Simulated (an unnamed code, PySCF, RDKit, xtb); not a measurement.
# C3H8: from the formula to a structure

Task: start from the formula C3H8, draw up candidate structures, narrow them down in stages, and characterise the one that lies lowest at 298.15 K.

Plan: many cheap relaxations first (GFN2-xTB), then density-functional screening, relaxation at PBE0-D3(BJ)/def2-SVP, vibrations and a final energy. The numbers are computed, not measured.

## 1. Candidates

A program enumerates the bonding patterns with one Lewis structure each (two rings at most, one unusual centre or charged pair), with their diastereomers. O–O, O–halogen and N–halogen bonds and N–N–N chains are not drawn. That gives 1 candidate.

| label | SMILES | spin |
| --- | --- | --- |
| c518 | CCC | singlet |

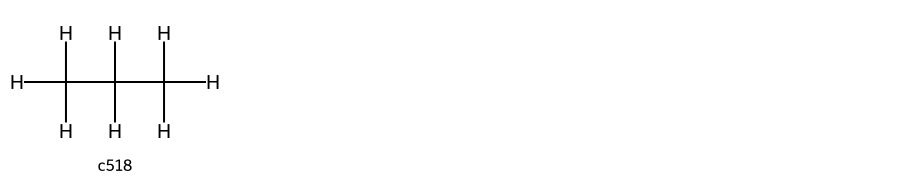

Structural formulas of the candidates.

Candidates are built by distance geometry, with a force field where one applies, in up to four conformers (letters a to d).

## 2. Cheap relaxation of all starts

All 1 starts are relaxed the same way. One of them, c518a (enumerated, embedded by distance geometry and MMFF94), in full:

Contents of start.xyz:

```xyz
11
c518a
C     -3.220686     0.684121     0.067483
C     -2.138955     0.944457    -0.959621
C     -1.708343    -0.310342    -1.725891
H     -2.853552    -0.003693     0.823049
H     -3.536356     1.592515     0.553838
H     -4.111987     0.235005    -0.397069
H     -1.270034     1.395906    -0.515413
H     -2.506139     1.693259    -1.715218
H     -2.606656    -0.782844    -2.225022
H     -1.343930    -1.033300    -0.954145
H     -0.977898    -0.082783    -2.412855
```

Run with:

```bash
$ xtb start.xyz --gfn 2 --opt
```

Output (excerpt; [...] marks lines left out):

```text
* xtb version 6.7.1
[...]
          :  # basis functions                  20          :
[...]
          :  # electrons                        20          :
[...]
          :  Hamiltonian                  GFN2-xTB          :
[...]
          :  net charge                          0          :
          :  unpaired electrons                  0          :
[...]
   *** convergence criteria satisfied after 8 iterations ***
[...]
   *** GEOMETRY OPTIMIZATION CONVERGED AFTER 5 ITERATIONS ***
[...]
   *** convergence criteria satisfied after 3 iterations ***
[...]
         ::                     SUMMARY                     ::
         :::::::::::::::::::::::::::::::::::::::::::::::::::::
         :: total energy             -10.500827078901 Eh    ::
         :: gradient norm              0.000324866536 Eh/a0 ::
         :: HOMO-LUMO gap             14.579619367595 eV    ::
         ::.................................................::
         :: SCC energy               -10.664966200125 Eh    ::
         :: -> isotropic ES            0.002526655108 Eh    ::
         :: -> anisotropic ES          0.003986135017 Eh    ::
         :: -> anisotropic XC          0.007222580984 Eh    ::
         :: -> dispersion             -0.003957610601 Eh    ::
         :: repulsion energy           0.164139121223 Eh    ::
         :: add. restraining           0.000000000000 Eh    ::
         :: total charge               0.000000000000 e     ::
         :::::::::::::::::::::::::::::::::::::::::::::::::::::
[...]
        10        2.0000           -0.4239087             -11.5351 (HOMO)
        11                          0.1118825               3.0445 (LUMO)
[...]
     #   Z          covCN         q      C6AA      α(0)
     1   6 C        3.752    -0.102    22.510     6.766
     2   6 C        3.799    -0.047    21.424     6.590
     3   6 C        3.752    -0.102    22.509     6.766
     4   1 H        0.925     0.034     2.536     2.490
     5   1 H        0.925     0.031     2.575     2.510
     6   1 H        0.925     0.034     2.535     2.490
     7   1 H        0.924     0.028     2.618     2.530
     8   1 H        0.924     0.028     2.619     2.531
     9   1 H        0.925     0.034     2.537     2.491
    10   1 H        0.925     0.034     2.536     2.490
    11   1 H        0.925     0.031     2.575     2.510
[...]
     #   Z sym  total        # sym  WBO       # sym  WBO       # sym  WBO
 ---------------------------------------------------------------------------
     1   6 C    3.997 --     2 C    1.020     4 H    0.988     6 H    0.988
                             5 H    0.988
     2   6 C    3.998 --     3 C    1.020     1 C    1.020     8 H    0.980
                             7 H    0.980
     3   6 C    3.997 --     2 C    1.020     9 H    0.988    10 H    0.988
                            11 H    0.988
     4   1 H    0.999 --     1 C    0.988
     5   1 H    0.999 --     1 C    0.988
     6   1 H    0.999 --     1 C    0.988
     7   1 H    0.999 --     2 C    0.980
     8   1 H    0.999 --     2 C    0.980
     9   1 H    0.999 --     3 C    0.988
    10   1 H    0.999 --     3 C    0.988
[...]
molecular dipole:
                 x           y           z       tot (Debye)
 q only:       -0.003      -0.007       0.002
   full:       -0.003      -0.008       0.002       0.021
molecular quadrupole (traceless):
[...]
          | TOTAL ENERGY              -10.500827078901 Eh   |
          | GRADIENT NORM               0.000324866536 Eh/α |
          | HOMO-LUMO GAP              14.579619367595 eV   |
           -------------------------------------------------
[...]
```

## 3. The minima found

1 of the 1 relaxations converged. 1 distinct structure remains:

| label | start | SMILES after | spin | energy (kcal/mol) |
| --- | --- | --- | --- | --- |
| c518a | drawn | CCC | singlet | 0.0 |

## 4. Single points on the low minima

A choice of the minima (the low ones first, few conformers of a pattern, up to a cap) and the lowest that fell apart get a single point at r2SCAN-D4/def2-SVP on the tight-binding geometry, and one at HF/STO-3G for comparison. The lowest singlets are also tried as triplets at the same geometry (label ending in t). The first, c518a:

Contents of input.yaml:

```yaml
crystal:
  periodic: [false, false, false]
  atoms:
    - {symbol: C, position_ang: [-3.226753, 0.684507, 0.065737]}
    - {symbol: C, position_ang: [-2.150460, 0.957171, -0.977908]}
    - {symbol: C, position_ang: [-1.728511, -0.317832, -1.697660]}
    - {symbol: H, position_ang: [-2.859606, -0.009553, 0.818906]}
    - {symbol: H, position_ang: [-3.523018, 1.605475, 0.562943]}
    - {symbol: H, position_ang: [-4.107233, 0.247800, -0.401094]}
    - {symbol: H, position_ang: [-1.279994, 1.403784, -0.492150]}
    - {symbol: H, position_ang: [-2.527684, 1.677109, -1.707961]}
    - {symbol: H, position_ang: [-2.578774, -0.767302, -2.206925]}
    - {symbol: H, position_ang: [-1.334116, -1.042828, -0.988547]}
    - {symbol: H, position_ang: [-0.958387, -0.106031, -2.436204]}
basis:
  gaussian:
    orbitals: def2-SVP
scf:
  lower_state_search: "off"
hamiltonian:
  xc: r2scan
  dispersion: d4
```

Run with:

```bash
$ dft run input.yaml --threads 1 --pin off --max-ram 2610MiB --events-out events.jsonl --progress --plain --runs-dir runs
```

Output:

```text
Warning: RAYON_NUM_THREADS=1 ignored (pool sized by the plan → 1); use --threads N
Functional definition: r2SCAN
  name "r2SCAN"
  parameter k0 = 0.174
  parameter k1 = 0.065
  parameter a1 = 4.9479
  exchange = r2scan_x(k0 = k0, k1 = k1, a1 = a1)
  correlation = r2scan_c
these checks for a lower state are left out or cut short: stability, starts, cluster_reference, orbital_swaps, neighbouring_geometries, increment
938 factors; their error is unknown
mean field evaluation 1: about -3228.4045 eV, gradient 5.9e1 eV
mean field evaluation 2: about -3222.2500 eV, gradient 7.5e1 eV
mean field evaluation 4: about -3237.2793 eV, gradient 2.1e0 eV
mean field evaluation 8: about -3237.2545 eV, gradient 2.8e-2 eV
mean field -3237.25451510 eV, -118.9669091400 hartree, gradient 3.6e-6 eV, S^2 0.000000; 0 other end points of the search recorded, 0 dependent functions left out
reference -3237.25452434 eV, -118.9669094794 hartree; 13, 13 occupied and 69, 69 virtual orbitals, 938 factors
Total energy: -3237.28989181 eV, -118.9682092102 hartree
Checks for a lower state left out: stability, starts, cluster_reference, orbital_swaps, neighbouring_geometries, increment
```

Wall time 4.8 s (1 thread of AMD EPYC, shared host); peak memory 0.12 GiB.

Relative energies in kcal/mol, each column from its lowest structure that stays in one piece:

| label | SMILES | spin | GFN2-xTB | HF/STO-3G | r2SCAN-D4/def2-SVP |
| --- | --- | --- | --- | --- | --- |
| c518a | CCC | singlet | 0.0 | 0.0 | 0.0 |
| c518at | CCC | triplet | – | – | 213.5 |

## 5. Third filter: density-functional geometries

2 candidates are relaxed at PBE0-D3(BJ)/def2-SVP (chosen among the lowest in one piece, with other spins of them); 1 did not finish. The first, c518a:

input.yaml: that of step 4 with these lines changed.

```diff
@@ -20,3 +20,5 @@
 hamiltonian:
-  xc: r2scan
-  dispersion: d4
+  xc: {name: PBE0}
+  dispersion: d3bj
+relax:
+  f_tol: 0.003
```

Run with:

```bash
$ dft run input.yaml --threads 1 --pin off --max-ram 2610MiB --events-out events.jsonl --progress --plain --runs-dir runs
```

Output (excerpt; [...] marks lines left out):

```text
Warning: RAYON_NUM_THREADS=1 ignored (pool sized by the plan → 1); use --threads N
[...]
Functional definition: PBE0
  name "PBE0"
[...]
937 factors; integrals over basis functions are off by at most 2.2e-4 eV
[...]
mean field -3235.44735490 eV, -118.9004972277 hartree, gradient 2.4e-7 eV, S^2 0.000000; 0 other end points of the search recorded, 0 dependent functions left out
[...]
reference -3235.44737809 eV, -118.9004980799 hartree; 13, 13 occupied and 69, 69 virtual orbitals, 937 factors
relax step   1: F+E_penalty+E_count = -3235.58303712 eV  Δ(F+E_penalty+E_count) = +0.000e0 eV  max|allowed force component| = 6.790e-1 eV/Å  Δτ_max = 0.0000 Å  (13 SCF iters, accepted)
[...]
relax step   5: F+E_penalty+E_count = -3235.61487796 eV  Δ(F+E_penalty+E_count) = -1.739e-5 eV  max|allowed force component| = 4.887e-3 eV/Å  Δτ_max = 0.0020 Å  (10 SCF iters, accepted)
[...]
Atom 2 at    -1.719817    -0.316383    -1.704123 Å, force    -0.000042    -0.000036     0.000065 eV/Å
Atom 3 at    -2.879795    -0.012817     0.840372 Å, force    -0.000024    -0.000016    -0.000024 eV/Å
Atom 4 at    -3.528284     1.621653     0.581969 Å, force     0.000028     0.000088     0.000035 eV/Å
Atom 5 at    -4.135881     0.259035    -0.383896 Å, force     0.000007     0.000029     0.000012 eV/Å
Atom 6 at    -1.279129     1.414851    -0.496715 Å, force    -0.000060    -0.000014    -0.000016 eV/Å
Atom 7 at    -2.523550     1.684414    -1.709559 Å, force     0.000026    -0.000050     0.000023 eV/Å
Atom 8 at    -2.567633    -0.789325    -2.226169 Å, force     0.000017    -0.000021     0.000020 eV/Å
Atom 9 at    -1.311669    -1.061522    -1.001853 Å, force     0.000008     0.000017    -0.000020 eV/Å
Atom 10 at    -0.942507    -0.107120    -2.455000 Å, force     0.000041     0.000065    -0.000060 eV/Å
Dipole moment:     0.004341     0.010298    -0.002166 e Å
Checks for a lower state left out: stability, starts, cluster_reference, orbital_swaps, neighbouring_geometries, increment
```

Wall time 35 s (1 thread of AMD EPYC, shared host); peak memory 0.15 GiB.

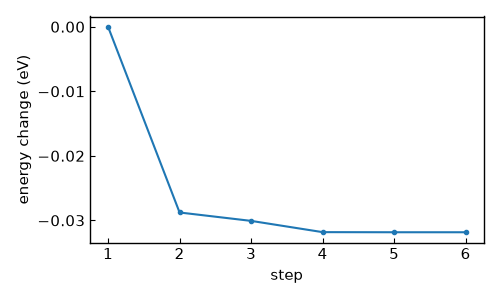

Energy along the run, all evaluated steps.

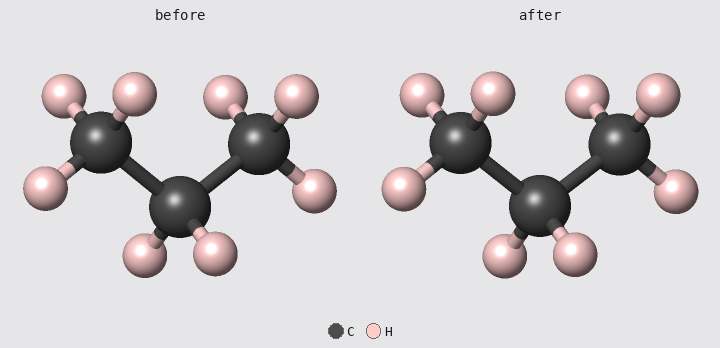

Before and after, at one scale.

After the run. Bond lengths: C1–C2 1.521 Å, C2–C3 1.521 Å, C1–H4 1.102 Å, C1–H5 1.101 Å, C1–H6 1.102 Å, C2–H7 1.104 Å, C2–H8 1.104 Å, C3–H9 1.102 Å, C3–H10 1.102 Å, C3–H11 1.101 Å. Some angles: C1–C2–C3 113.2°, C1–C2–H7 109.4°, C1–C2–H8 109.4°, C3–C2–H7 109.4°, C3–C2–H8 109.4°, C2–C1–H4 111.2°, C2–C1–H5 111.8°, C2–C1–H6 111.2°, C2–C3–H9 111.2°, C2–C3–H10 111.2°.

## 6. The relaxed candidates

| label | spin | r2SCAN-D4/def2-SVP (kcal/mol) | PBE0-D3(BJ)/def2-SVP, relaxed (kcal/mol) | time |
| --- | --- | --- | --- | --- |
| c518a | singlet | 0.0 | 0.0 | 35 s |

## 7. Vibrations and thermal terms

The lowest few in one piece go on as finalists. Harmonic vibrations at PBE0-D3(BJ)/def2-SVP test each finalist and give the zero-point energy and the thermal terms. The first, c518a:

Contents of input.yaml:

```yaml
crystal:
  periodic: [false, false, false]
  atoms:
    - symbol: C
      position_ang: [-3.230416, 0.693604, 0.070287]
    - symbol: C
      position_ang: [-2.155855, 0.945912, -0.976177]
    - symbol: C
      position_ang: [-1.719817, -0.316383, -1.704123]
    - symbol: H
      position_ang: [-2.879795, -0.012817, 0.840372]
    - symbol: H
      position_ang: [-3.528284, 1.621653, 0.581969]
    - symbol: H
      position_ang: [-4.135881, 0.259035, -0.383896]
    - symbol: H
      position_ang: [-1.279129, 1.414851, -0.496715]
    - symbol: H
      position_ang: [-2.523550, 1.684414, -1.709559]
    - symbol: H
      position_ang: [-2.567633, -0.789325, -2.226169]
    - symbol: H
      position_ang: [-1.311669, -1.061522, -1.001853]
    - symbol: H
      position_ang: [-0.942507, -0.107120, -2.455000]
basis:
  gaussian: {orbitals: def2-SVP}
hamiltonian: {xc: pbe0, dispersion: d3bj}
scf: {lower_state_search: "off"}
phonons: {}
```

Run with:

```bash
$ dft run input.yaml --threads 1 --pin off --max-ram 2610MiB --events-out events.jsonl --progress --plain --runs-dir runs
```

Output (excerpt; [...] marks lines left out):

```text
Warning: RAYON_NUM_THREADS=1 ignored (pool sized by the plan → 1); use --threads N
[... 2 set-up lines as earlier in the session ...]
[...]
937 factors; integrals over basis functions are off by at most 2.3e-4 eV
[...]
mean field -3235.48009038 eV, -118.9017002344 hartree, gradient 2.0e-6 eV, S^2 0.000000; 0 other end points of the search recorded, 0 dependent functions left out
[...]
reference -3235.48011362 eV, -118.9017010883 hartree; 13, 13 occupied and 69, 69 virtual orbitals, 937 factors
[...]
937 factors; integrals over basis functions are off by at most 2.3e-4 eV
[...]
mean field -3235.47991952 eV, -118.9016939552 hartree, gradient 8.1e-7 eV, S^2 0.000000; 0 other end points of the search recorded, 0 dependent functions left out
[...]
reference -3235.47994275 eV, -118.9016948088 hartree; 13, 13 occupied and 69, 69 virtual orbitals, 937 factors
[...]
937 factors; integrals over basis functions are off by at most 2.3e-4 eV
[...]
Atom 5 at    -4.135881     0.259035    -0.383896 Å, force     0.000005     0.000023     0.000013 eV/Å
Atom 6 at    -1.279129     1.414851    -0.496715 Å, force    -0.000070    -0.000018    -0.000022 eV/Å
Atom 7 at    -2.523550     1.684414    -1.709559 Å, force     0.000019    -0.000041     0.000016 eV/Å
Atom 8 at    -2.567633    -0.789325    -2.226169 Å, force     0.000017    -0.000020     0.000018 eV/Å
Atom 9 at    -1.311669    -1.061522    -1.001853 Å, force     0.000007     0.000024    -0.000027 eV/Å
Atom 10 at    -0.942507    -0.107120    -2.455000 Å, force     0.000041     0.000064    -0.000060 eV/Å
Dipole moment:     0.004341     0.010298    -0.002166 e Å
Vibrations: 230.85 282.39 368.37 750.32 899.52 903.62 926.64 1093.49 1172.60 1198.44 1304.63 1349.40 1400.87 1401.57 1459.65 1463.23 1470.57 1477.54 1484.65 3046.69 3048.91 3053.17 3093.90 3134.20 3140.91 3146.16 3147.22 cm⁻¹, zero-point energy 2.817510 eV
Checks for a lower state left out: stability, starts, cluster_reference, orbital_swaps, neighbouring_geometries, increment
```

Wall time 4.8 min (1 thread of AMD EPYC, shared host); peak memory 0.15 GiB.

## 8. Zero-point energy and free-energy terms

At 298.15 K and 1 atm, ideal gas, rigid rotor and harmonic oscillator:

| label | SMILES | spin | point group | lowest mode (cm⁻¹) | zero-point (kcal/mol) | G − E (kcal/mol) |
| --- | --- | --- | --- | --- | --- | --- |
| c518a | CCC | singlet | C2v | 231 | 65.0 | 49.3 |

## 9. Energies at the top level

Single points at CCSD(T)/def2-TZVP on the refined geometries decide the order.

c518a, CCSD(T)/def2-TZVP:

input.yaml: that of step 7 with these lines changed.

```diff
@@ -26,5 +26,6 @@
 basis:
-  gaussian: {orbitals: def2-SVP}
-hamiltonian: {xc: pbe0, dispersion: d3bj}
-scf: {lower_state_search: "off"}
-phonons: {}
+  gaussian:
+    orbitals: def2-TZVP
+correlation:
+  method: ccsd_t
+  frozen_orbitals: {H: 0, C: 1}
```

Run with:

```bash
$ dft run input.yaml --threads 1 --pin off --max-ram 2610MiB --events-out events.jsonl --progress --plain --runs-dir runs
```

Output (excerpt; [...] marks lines left out):

```text
Warning: RAYON_NUM_THREADS=1 ignored (pool sized by the plan → 1); use --threads N
Functional definition: HF
  name "HF"
[...]
990 factors; integrals over basis functions are off by at most 9.7e-4 eV
[...]
mean field -3219.29628727 eV, -118.3069564399 hartree, gradient 2.3e-6 eV, S^2 0.000000; 0 other end points of the search recorded, 0 dependent functions left out
3 core orbitals not correlated: weight in the atoms' cores, before any rotation towards them, 1.000 or more for the frozen orbitals, at most 0.000 for the correlated occupied ones
reference -3219.29628727 eV, -118.3069564399 hartree; 10, 10 occupied and 128, 128 virtual orbitals, 990 factors
second order -14.19162121 eV of doubles, -0.00000000 eV of singles
cycle   1  -14.99601114 eV  change   -8.0e-1 eV  update   7.2e-2
[...]
cycle   8  -15.41876385 eV  change   -1.0e-5 eV  update   7.4e-6
perturbative correction -0.53795417 eV, -0.0197694512 hartree
Total energy: -3235.25300530 eV, -118.8933550115 hartree
```

Run time: 66 s. Hardware: 1 thread of AMD EPYC, shared host; peak memory 0.93 GiB.

## 10. Free energies and the winner

Energies in kcal/mol from c518a; G adds the thermal terms to the CCSD(T)/def2-TZVP energy. The columns left of the relaxed level are at the tight-binding geometries.

| label | SMILES | spin | GFN2-xTB | HF/STO-3G | r2SCAN-D4/def2-SVP | PBE0-D3(BJ)/def2-SVP | HF/def2-TZVP | MP2/def2-TZVP | CCSD(T)/def2-TZVP | G | share at equilibrium | T1 |
| --- | --- | --- | --- | --- | --- | --- | --- | --- | --- | --- | --- | --- |
| c518a | CCC | singlet | 0.0 | 0.0 | 0.0 | 0.0 | 0.0 | 0.0 | 0.0 | 0.0 | 100.0 % | 0.008 |

Lowest found: c518a, `CCC`, a singlet of point group C2v. Bond lengths: C1–C2 1.521 Å, C2–C3 1.521 Å, C1–H4 1.102 Å, C1–H5 1.101 Å, C1–H6 1.102 Å, C2–H7 1.104 Å, C2–H8 1.104 Å, C3–H9 1.102 Å, C3–H10 1.102 Å, C3–H11 1.101 Å. Some angles: C1–C2–C3 113.2°, C1–C2–H7 109.4°, C1–C2–H8 109.4°, C3–C2–H7 109.4°, C3–C2–H8 109.4°, C2–C1–H4 111.2°, C2–C1–H5 111.8°, C2–C1–H6 111.2°, C2–C3–H9 111.2°, C2–C3–H10 111.2°.

```xyz
11

C    -3.2304    0.6936    0.0703
C    -2.1559    0.9459   -0.9762
C    -1.7198   -0.3164   -1.7041
H    -2.8798   -0.0128    0.8404
H    -3.5283    1.6217    0.5820
H    -4.1359    0.2590   -0.3839
H    -1.2791    1.4149   -0.4967
H    -2.5236    1.6844   -1.7096
H    -2.5676   -0.7893   -2.2262
H    -1.3117   -1.0615   -1.0019
H    -0.9425   -0.1071   -2.4550
```

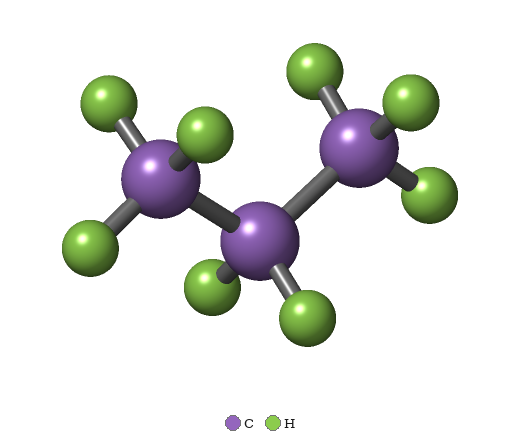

The lowest structure found, seen from a chosen angle (carbon purple, hydrogen green).

## 11. Density, orbitals and dipole (PBE0/def2-TZVPD)

Contents of input.yaml:

```yaml
crystal:
  periodic: [false, false, false]
  atoms:
    - {symbol: C, position_ang: [-3.230416, 0.693604, 0.070287]}
    - {symbol: C, position_ang: [-2.155855, 0.945912, -0.976177]}
    - {symbol: C, position_ang: [-1.719817, -0.316383, -1.704123]}
    - {symbol: H, position_ang: [-2.879795, -0.012817, 0.840372]}
    - {symbol: H, position_ang: [-3.528284, 1.621653, 0.581969]}
    - {symbol: H, position_ang: [-4.135881, 0.259035, -0.383896]}
    - {symbol: H, position_ang: [-1.279129, 1.414851, -0.496715]}
    - {symbol: H, position_ang: [-2.523550, 1.684414, -1.709559]}
    - {symbol: H, position_ang: [-2.567633, -0.789325, -2.226169]}
    - {symbol: H, position_ang: [-1.311669, -1.061522, -1.001853]}
    - {symbol: H, position_ang: [-0.942507, -0.107120, -2.455000]}
basis:
  gaussian:
    orbitals: def2-TZVPD
hamiltonian:
  xc: pbe0
output: {forces: true, orbitals: {seedname: orbitals}}
```

Run with:

```bash
$ dft run input.yaml --threads 1 --pin off --max-ram 2610MiB --events-out events.jsonl --progress --plain --runs-dir runs
```

Output (excerpt; [...] marks lines left out):

```text
Warning: RAYON_NUM_THREADS=1 ignored (pool sized by the plan → 1); use --threads N
[... 2 set-up lines as earlier in the session ...]
[...]
930 factors; their error is unknown
[...]
mean field -3238.93003562 eV, -119.0284833832 hartree, gradient 4.0e-5 eV, S^2 0.000000; 0 other end points of the search recorded, 0 dependent functions left out
[...]
reference -3238.93007070 eV, -119.0284846725 hartree; 13, 13 occupied and 170, 170 virtual orbitals, 930 factors
Total energy: -3238.93007070 eV, -119.0284846725 hartree
Atom 0 at    -3.230416     0.693604     0.070287 Å, force    -0.168242    -0.069747     0.157056 eV/Å
Atom 1 at    -2.155855     0.945912    -0.976177 Å, force     0.113650     0.269560    -0.056647 eV/Å
Atom 2 at    -1.719817    -0.316383    -1.704123 Å, force     0.048357    -0.214613    -0.097281 eV/Å
Atom 3 at    -2.879795    -0.012817     0.840372 Å, force    -0.074572     0.170480    -0.193283 eV/Å
Atom 4 at    -3.528284     1.621653     0.581969 Å, force     0.081318    -0.220133    -0.132265 eV/Å
Atom 5 at    -4.135881     0.259035    -0.383896 Å, force     0.225761     0.105527     0.099441 eV/Å
Atom 6 at    -1.279129     1.414851    -0.496715 Å, force    -0.210315    -0.126287    -0.107140 eV/Å
Atom 7 at    -2.523550     1.684414    -1.709559 Å, force     0.077524    -0.188641     0.173353 eV/Å
Atom 8 at    -2.567633    -0.789325    -2.226169 Å, force     0.198578     0.123631     0.131426 eV/Å
Atom 9 at    -1.311669    -1.061522    -1.001853 Å, force    -0.101714     0.188749    -0.161330 eV/Å
Atom 10 at    -0.942507    -0.107120    -2.455000 Å, force    -0.190345    -0.038525     0.186669 eV/Å
Dipole moment:     0.007179     0.017028    -0.003581 e Å
```

Run time: 14 s. Hardware: 1 thread of AMD EPYC, shared host; peak memory 0.34 GiB.

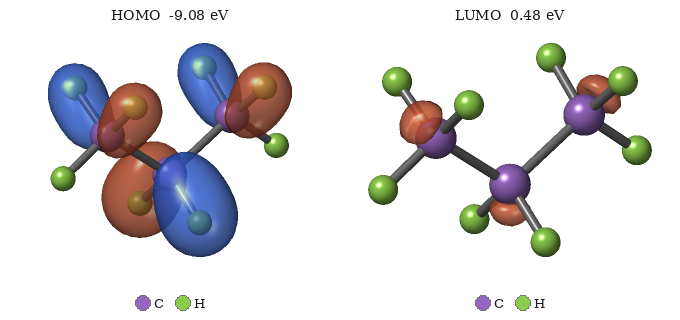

Frontier orbitals of this run, surfaces at ±0.2 Å^-3/2.

(Continued in part 2 of 2.)
